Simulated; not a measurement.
A series of calculations on C$_{2}$H$_{8}$B$_{2}$ClN

## 1. Relaxation

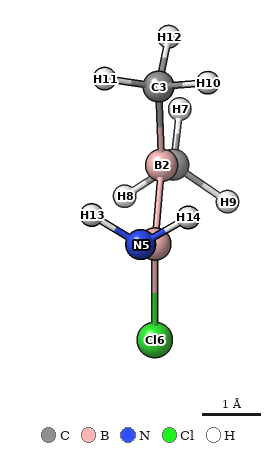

Starting structure of C2H8B2ClN. Style: ball-and-stick. Shown from a free direction.

The run was meant to prepare an end point of a later path (inversion) calculation, from a guessed geometry; whether the relaxed structure still is that end point isn't judged here.

The calculation used RKS PBE/def2-SVP.

Input
```yaml
crystal:
  periodic: [false, false, false]
  atoms:
    - { symbol: C, position_ang: [-0.6776, -0.3704, 1.7764] }
    - { symbol: B, position_ang: [-0.0805, -0.1242, 0.3231] }
    - { symbol: C, position_ang: [1.1519, -0.9842, -0.1377] }
    - { symbol: B, position_ang: [-0.6493, 1.0182, -0.7284] }
    - { symbol: "N", position_ang: [-0.1197, 1.215, -2.1248] }
    - { symbol: Cl, position_ang: [-2.1837, 2.0276, -0.2147] }
    - { symbol: H, position_ang: [-0.1543, -1.1051, 2.3364] }
    - { symbol: H, position_ang: [-1.7474, -0.6175, 1.6461] }
    - { symbol: H, position_ang: [-0.6761, 0.6452, 2.3723] }
    - { symbol: H, position_ang: [2.0372, -0.3091, -0.3289] }
    - { symbol: H, position_ang: [0.919, -1.5728, -1.0087] }
    - { symbol: H, position_ang: [1.5064, -1.6757, 0.7005] }
    - { symbol: H, position_ang: [-0.1955, 0.3319, -2.6231] }
    - { symbol: H, position_ang: [0.8565, 1.4919, -1.9596] }
basis:
  gaussian: { orbitals: def2-SVP }
hamiltonian:
  xc: pbe
relax:
  f_tol: 0.015
  max_steps: 40
```

Command:
```bash
dft run input.yaml --threads 2 --pin off --max-ram 3072MiB --backend cpu --events-out ev --progress --plain --runs-dir out
```

Question: Predict the outcome.

Answer: The atom that moves furthest after the best rigid fit is Cl6 (2.48 Å). Largest moves by element: Cl 2.48 Å, H 1.94 Å, N 0.72 Å, C 0.59 Å, B 0.48 Å. Some distances before and after: B4–N5 1.506 → 1.401 Å, B4–Cl6 1.907 → 1.813 Å, C1–H9 1.178 → 1.110 Å, B2–B4 1.654 → 1.706 Å. Among the angles between lasting bonds that change: B4–N5–H14 102.7° → 123.1°, B4–N5–H13 108.3° → 122.7°, B2–B4–N5 124.0° → 130.4°. Among other motions, groups turn about B2–B4 by about 90°, B2–C3 by about 30°. Over 33 geometry steps the energy falls by 174.7 kJ/mol. Largest force component: 2.7 eV/Å at the start, 0.015 eV/Å at the end.

Final geometry:

```xyz
14

C    -0.3431    0.0589    1.7702
B     0.0364   -0.2838    0.2760
C     0.9584   -1.5285   -0.0298
B    -0.6292    0.6228   -1.0071
N    -0.1449    1.7633   -1.6612
Cl   -2.2167   -0.0344   -1.5862
H     0.2839   -0.4339    2.5426
H    -1.3768   -0.3499    1.8917
H    -0.4371    1.1418    1.9942
H     1.9922   -1.1025   -0.0764
H     0.7914   -2.0156   -1.0117
H     0.9823   -2.2958    0.7728
H    -0.6444    2.2115   -2.4325
H     0.7345    2.2169   -1.4136
```

The end point in the same view:

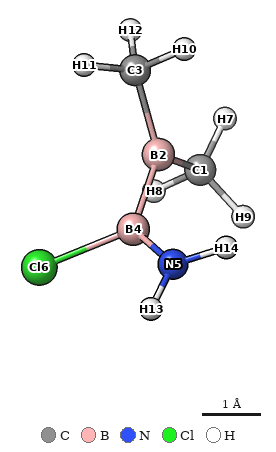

## 2. Relaxation

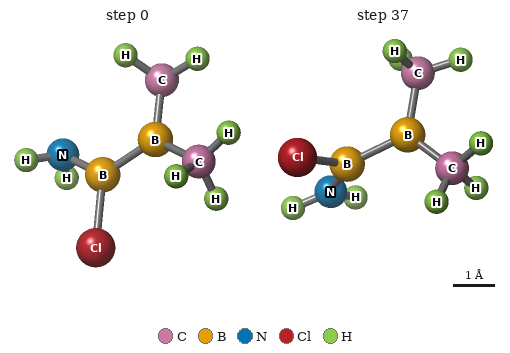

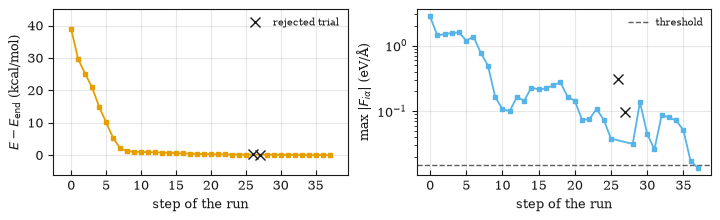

First and last geometry of a relaxation of C2H8B2ClN, with the history of the run. Style: ball-and-stick. Shown at a tilt.

The run was meant to prepare an end point of a later path (inversion) calculation, from a guessed geometry; whether the relaxed structure still is that end point isn't judged here.

Theory: RKS PBE/def2-SVP. (no spin polarisation; force threshold 0.015 eV/Å; at most 40 steps)

**Did the run converge, and what did it change?**

It converged. Over 35 accepted moves (37 points after the start) the energy falls by 39.0 kcal/mol. The largest force component goes from 2.8 to 0.014 eV/Å. The line search rejected the trial steps at points 26, 27 of the run, counted from 0. The largest move after the best rigid fit is that of the Cl atom, 2.73 Å. Largest moves by element: Cl 2.73 Å, H 1.35 Å, N 0.97 Å, B 0.39 Å, C 0.32 Å. Among the contacts that change: B–N 1.506 → 1.401 Å, B–Cl 1.907 → 1.812 Å, C–H 1.178 → 1.108 Å, B–B 1.654 → 1.706 Å. Bond angles that change, for instance: B–N–H 102.7° → 122.8°, B–N–H 108.3° → 123.0°, H–C–H 112.6° → 105.9°. Among other motions, groups turn about B–B by about 90°, B–C by about 25°.

| step | E − E(0), kcal/mol | largest force component, eV/Å | note |
| --- | --- | --- | --- |
| 0 | 0.00 | 2.7921 |  |
| 1 | -9.23 | 1.4284 |  |
| 2 | -13.82 | 1.4928 |  |
| 3 | -18.03 | 1.5514 |  |
| 4 | -23.97 | 1.5839 |  |
| 5 | -28.78 | 1.1920 |  |
| 6 | -33.60 | 1.3695 |  |
| 7 | -36.77 | 0.7789 |  |
| 8 | -37.74 | 0.4954 |  |
| 9 | -37.90 | 0.1648 |  |
| 10 | -37.97 | 0.1067 |  |
| 11 | -38.02 | 0.0999 |  |
| 13 | -38.18 | 0.1435 |  |
| 14 | -38.25 | 0.2293 |  |
| 16 | -38.44 | 0.2218 |  |
| 17 | -38.50 | 0.2475 |  |
| 19 | -38.63 | 0.1667 |  |
| 20 | -38.68 | 0.1435 |  |
| 21 | -38.72 | 0.0740 |  |
| 23 | -38.77 | 0.1083 |  |
| 24 | -38.79 | 0.0738 |  |
| 26 | -38.73 | 0.3067 | rejected |
| 27 | -38.79 | 0.0958 | rejected |
| 28 | -38.83 | 0.0316 |  |
| 30 | -38.87 | 0.0449 |  |
| 31 | -38.89 | 0.0262 |  |
| 33 | -38.93 | 0.0803 |  |
| 34 | -38.94 | 0.0721 |  |
| 36 | -38.96 | 0.0172 |  |
| 37 | -38.96 | 0.0137 |  |

## 3. Path

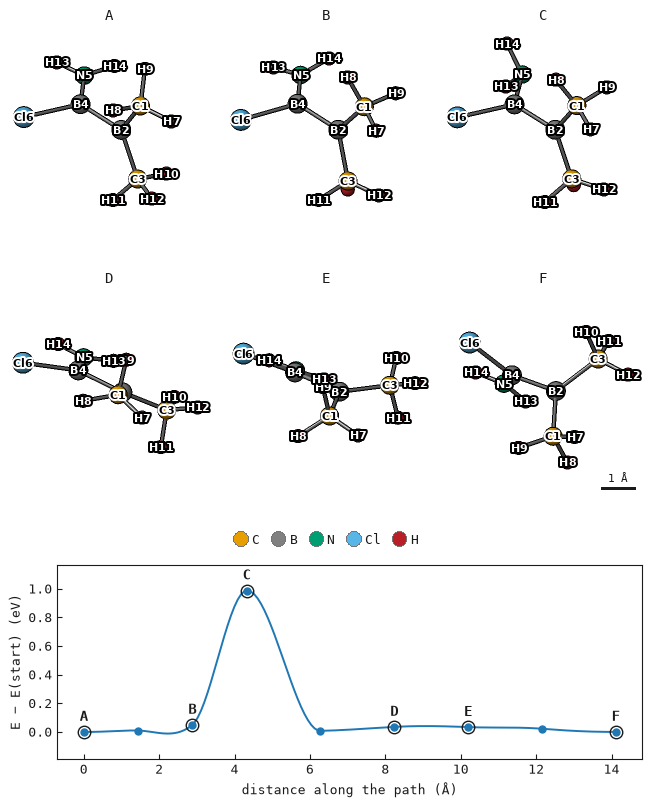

A nudged-elastic-band calculation for C2H8B2ClN. Images are numbered from 0 (start) to 8 (end). Frames A to F are images 0, 2, 3, 5, 6, 8. The picture is a ball-and-stick view, seen from a free direction.

Theory: RKS PBE/def2-SVP. Set-up: 7 movable images; climbing image; force threshold 0.05 eV/Å; iteration limit 60; starting path through a guess of the saddle point.

Question: What happens along the path, and what is the barrier?

Answer: The barrier is about 0.99 eV in both directions, with image 3 at the top; the ends have the same energy. The path has more than one stage, and so few images may leave a stage unresolved. No bond forms or breaks between the ends. Bond angles that change up to the highest image, for instance: B4–N5–H14 123.1° → 109.8°, B2–C1–H8 104.2° → 116.3°. The band converged in 29 iterations. The largest component of the band force went from 92 to 0.047 eV/Å. The climbing image converged on the top of the path. Its vibrational analysis gives one imaginary mode (532i cm⁻¹), as a transition state must have.

Cost: 5 min on 2 threads of Intel(R) Xeon(R) 6975P-C (Granite Rapids), on a shared host, peak memory 0.32 GiB.
